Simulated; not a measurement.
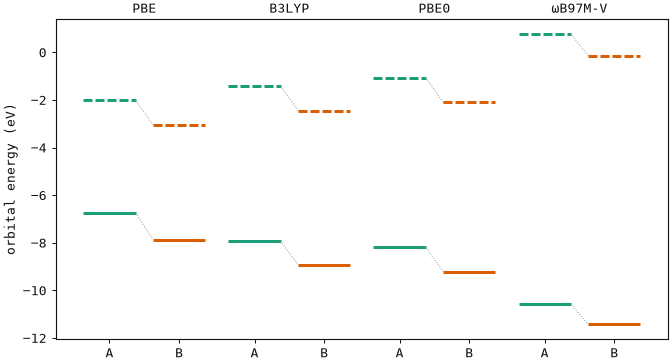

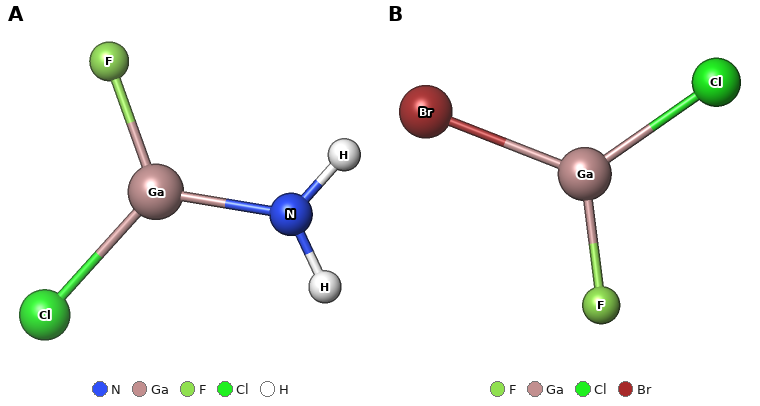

One change: A, GaNH₂ClF (SMILES [NH2][Ga]([F])[Cl]), becomes B, GaBrClF (SMILES [F][Ga]([Cl])[Br]). NH₂ on Ga is replaced by Br. HOMO (solid) and LUMO (dashed) computed in def2-TZVPP at PBE0-D4/def2-TZVP geometries, both minima by their frequencies, gas phase. Empty levels above zero depend strongly on the basis.

What does the change do to HOMO and LUMO?

PBE: the HOMO falls by 1.12 eV, the LUMO falls by 1.02 eV, and the separation goes from 4.72 to 4.83 eV. B3LYP: the HOMO falls by 0.99 eV, the LUMO falls by 1.02 eV, and the separation goes from 6.51 to 6.48 eV. PBE0: the HOMO falls by 1.02 eV, the LUMO falls by 1.04 eV, and the separation goes from 7.13 to 7.11 eV. ωB97M-V: the HOMO falls by 0.86 eV, the LUMO falls by 0.93 eV, and the separation goes from 11.36 to 11.29 eV.

Do the functionals agree on the effect?

They agree on the direction for both levels; the HOMO shift lies between −1.12 and −0.86 eV and the LUMO shift between −1.04 and −0.93 eV, while the separations themselves differ by up to 6.6 eV between functionals.
